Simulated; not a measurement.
The calculation's input:

```
crystal:
  periodic: [false, false, false]
  atoms:
    - {symbol: C, position_ang: [-2.499493, -0.230556, 1.075828]}
    - {symbol: Ge, position_ang: [-0.502677, 0.470326, -0.879675]}
    - {symbol: "N", position_ang: [-1.815074, -0.539521, -0.154896]}
    - {symbol: "N", position_ang: [-0.083619, -0.319652, -2.462344]}
    - {symbol: "N", position_ang: [-1.134472, 2.180429, -0.744997]}
    - {symbol: O, position_ang: [1.095448, 0.498028, -0.092345]}
    - {symbol: H, position_ang: [-2.036610, -0.677380, 1.978174]}
    - {symbol: H, position_ang: [-2.510357, 0.860212, 1.223961]}
    - {symbol: H, position_ang: [-3.552921, -0.562382, 1.050597]}
    - {symbol: H, position_ang: [-1.738376, -1.529438, -0.361549]}
    - {symbol: H, position_ang: [0.874897, -0.158222, -2.757082]}
    - {symbol: H, position_ang: [-0.715709, -0.140382, -3.235574]}
    - {symbol: H, position_ang: [-2.067734, 2.332679, -1.115948]}
    - {symbol: H, position_ang: [-0.511047, 2.906903, -1.083440]}
    - {symbol: H, position_ang: [1.062146, 0.930987, 0.766586]}
basis:
  gaussian:
    orbitals: def2-SVPD
hamiltonian:
  xc: pbe0
output: {forces: true, orbitals: {seedname: orbitals}}
```

Launched as:

```sh
dft run input.yaml --threads 2 --pin off --max-ram 6090MiB --events-out events.jsonl --progress --plain --runs-dir runs
```

Geometry: PBE0-D4/def2-SVP.

Level of theory: isolated molecule in a Gaussian basis; Kohn-Sham density functional theory, functional PBE0.

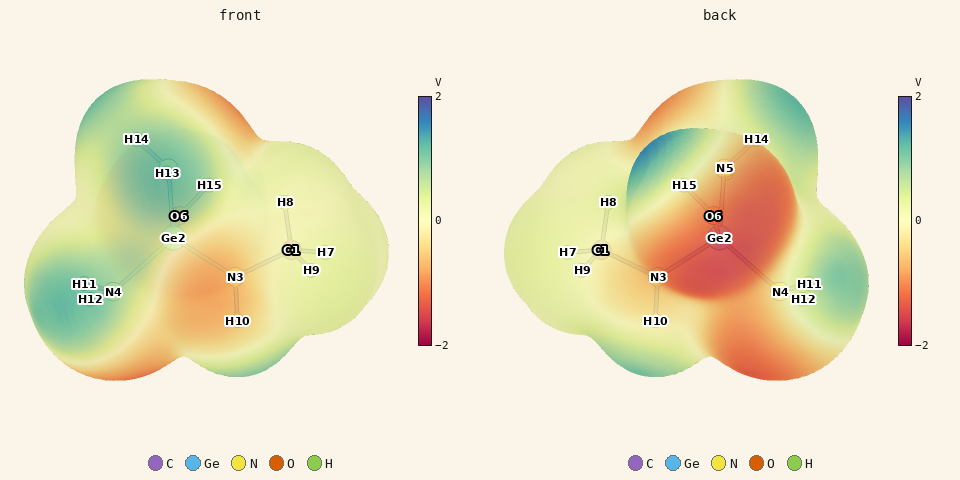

CH$_{9}$GeN$_{3}$O (SMILES C[NH][Ge]([NH2])([NH2])[OH]). The molecular electrostatic potential painted on the density surface at 0.001 e/bohr³, seen from the front and from behind; red is negative and blue positive.

Q: Describe the electrostatic potential map.

A: The most negative region (about −1.5 V, or −35 kcal/mol for a unit charge) lies over O6, the most positive (about +1.5 V, or +35 kcal/mol for a unit charge) over H15. O6 is a likely acceptor of a hydrogen bond.

Q: What dipole moment does the calculation give?

A: Its dipole moment is 1.83 D.

Run time: the run behind this (15 atoms in its input) needed 11 s of wall time on 2 threads of Arm Neoverse V2. The host was shared with other jobs. The program was a development build.
